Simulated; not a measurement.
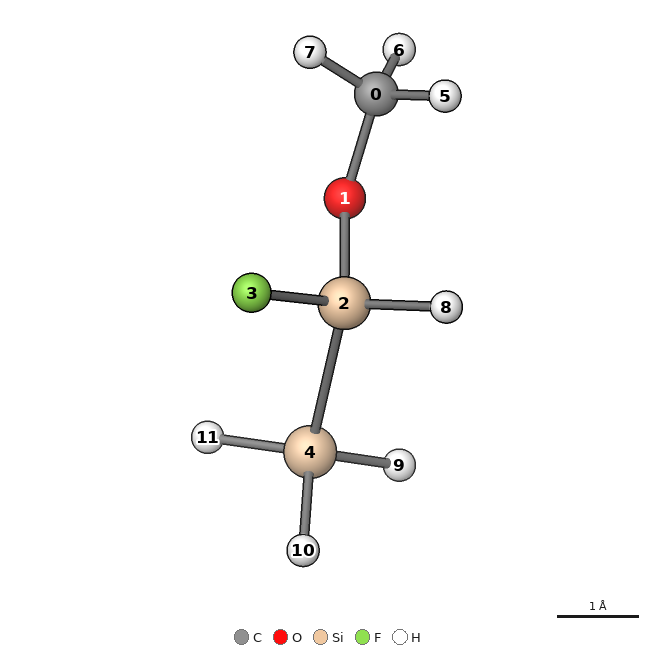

Starting geometry of the run. Atoms are numbered from 0, in the order of the input.

Input:

```yaml
crystal:
  periodic: [false, false, false]
  atoms:
    - {symbol: C, position_ang: [-1.618480, 0.307735, 1.583000]}
    - {symbol: O, position_ang: [-0.906509, 0.257598, 0.363549]}
    - {symbol: Si, position_ang: [0.550366, -0.440876, 0.158446]}
    - {symbol: F, position_ang: [0.428320, -2.036786, 0.271978]}
    - {symbol: Si, position_ang: [1.281286, 0.132759, -1.986860]}
    - {symbol: H, position_ang: [-0.946705, 0.465215, 2.434576]}
    - {symbol: H, position_ang: [-2.322648, 1.139596, 1.534980]}
    - {symbol: H, position_ang: [-2.176518, -0.619314, 1.740718]}
    - {symbol: H, position_ang: [1.454257, -0.043898, 1.273934]}
    - {symbol: H, position_ang: [1.467757, 1.606073, -2.066967]}
    - {symbol: H, position_ang: [2.582421, -0.529378, -2.271090]}
    - {symbol: H, position_ang: [0.283353, -0.293724, -3.002364]}
basis:
  gaussian: {orbitals: "6-31G*"}
hamiltonian: {xc: {name: r2SCAN}, dispersion: d3bjatm}
md: {timestep: 1 fs, n_steps: 20, ensemble: nvt_nose_hoover, temperature: 700, initial_velocities: maxwell_boltzmann, seed: 233}
```

Command:

```sh
dft run in.yaml --threads 4 --pin off --events-out ev --progress --plain --max-ram 10444MiB
```

Output (its end):

```
mean field -21666.71235141 eV, -796.2369926892 hartree, gradient 1.5e-5 eV, S^2 0.000000; 0 other end points of the search recorded, 0 dependent functions left out
the calculation of the forces begins
reference -21666.71236334 eV, -796.2369931277 hartree; 29, 29 occupied and 68, 68 virtual orbitals, 1154 factors
md step    19: t =    19.00 fs  T =   462.1 K  F+E_penalty+E_count = -21666.78100294 eV  E_kin = 0.597374 eV  conserved = -21666.19003132 eV  (30 SCF iters, 3 dispersion substeps)
these checks for a lower state are left out or cut short: starts, cluster_reference, orbital_swaps, neighbouring_geometries, increment
1154 factors; their error is unknown
mean field -21666.72963305 eV, -796.2376277778 hartree, gradient 1.4e-5 eV, S^2 0.000000; 0 other end points of the search recorded, 0 dependent functions left out
the calculation of the forces begins
reference -21666.72964496 eV, -796.2376282155 hartree; 29, 29 occupied and 68, 68 virtual orbitals, 1154 factors
1154 factors; their error is unknown
mean field -21666.72963305 eV, -796.2376277778 hartree, gradient 1.4e-5 eV, S^2 0.000000; 1 other end points of the search recorded, 0 dependent functions left out
the calculation of the forces begins
reference -21666.72964496 eV, -796.2376282155 hartree; 29, 29 occupied and 68, 68 virtual orbitals, 1154 factors
md step    20: t =    20.00 fs  T =   473.8 K  F+E_penalty+E_count = -21666.79820839 eV  E_kin = 0.612380 eV  conserved = -21666.19304252 eV  (28 SCF iters, 3 dispersion substeps)
Total energy: -21666.79822030 eV, -796.2401483128 hartree
Atom 0 at    -1.586719     0.464005     1.632106 Å, force     1.192377    -1.218544     0.291458 eV/Å
Atom 1 at    -0.988763     0.231538     0.334681 Å, force    -0.291167    -0.198191     0.074614 eV/Å
Atom 2 at     0.470903    -0.511855     0.080656 Å, force     0.665728    -0.958984     1.109726 eV/Å
Atom 3 at     0.535243    -2.160566     0.365490 Å, force    -0.484742     1.554999    -0.464570 eV/Å
Atom 4 at     1.298969     0.189477    -1.985108 Å, force     0.815596     1.199477     0.617947 eV/Å
Atom 5 at    -0.775268     0.518795     2.392115 Å, force    -0.426005    -0.240263    -0.125288 eV/Å
Atom 6 at    -2.087846     1.408805     1.669077 Å, force    -0.462626     0.749181    -0.477231 eV/Å
Atom 7 at    -2.304488    -0.347780     1.880739 Å, force     0.423226     0.343300    -0.141935 eV/Å
Atom 8 at     1.456376     0.004725     1.131393 Å, force    -0.408853    -0.093981    -0.382133 eV/Å
Atom 9 at     1.414265     1.722693    -1.685788 Å, force    -0.079801    -1.046314    -0.332013 eV/Å
Atom 10 at     2.697437    -0.295058    -2.289008 Å, force    -0.299185     0.023132     0.334384 eV/Å
Atom 11 at     0.574603    -0.005740    -3.225582 Å, force    -0.644549    -0.113812    -0.504961 eV/Å
Dipole moment:    -0.183894     0.221673     0.190225 e Å
```

The calculation finished and met its thresholds.

Time and hardware: the run behind this (12 atoms in its input) took 43 s of wall time on 4 threads of Arm Neoverse V1. The host was shared, and the program was a development build.
